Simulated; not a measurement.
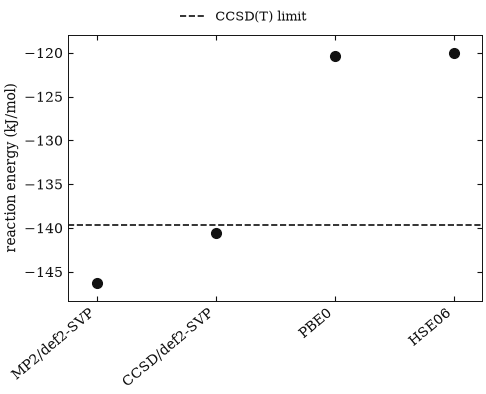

Electronic reaction energy of AlSiNH₆O ([NH2][AlH][SiH2]O) + SiH₃OF (O[SiH2]F) → Si₂H₅O₂F (O[SiH2]O[SiH2]F) + AlNH₄ ([NH2][AlH2]) (SMILES in brackets) at several levels (functionals in def2-TZVPP unless a basis is named), isolated molecules at PBE0-D4 triple-zeta geometries, minima by their frequencies, no zero-point or thermal terms. The line is frozen-core CCSD(T) at the basis limit (MP2 extrapolated from triple and quadruple zeta, plus CCSD(T) less MP2 in a smaller set). The distance of MP2/def2-SVP and CCSD/def2-SVP to the limit includes basis error.

What range do the values span, the line included?

Answer. From −146.3 kJ/mol (MP2/def2-SVP) to −120.1 kJ/mol (HSE06).

What do zero-point energy and temperature add?

Answer. Zero-point change −5.6 kJ/mol; at 298.15 K and 1 bar the CCSD(T) limit plus thermal terms gives an enthalpy of reaction of −146.0 and a free energy of −144.7 kJ/mol (harmonic PBE0-D4 modes, ideal gas).

Known limits of this run: one conformer of each flexible molecule.
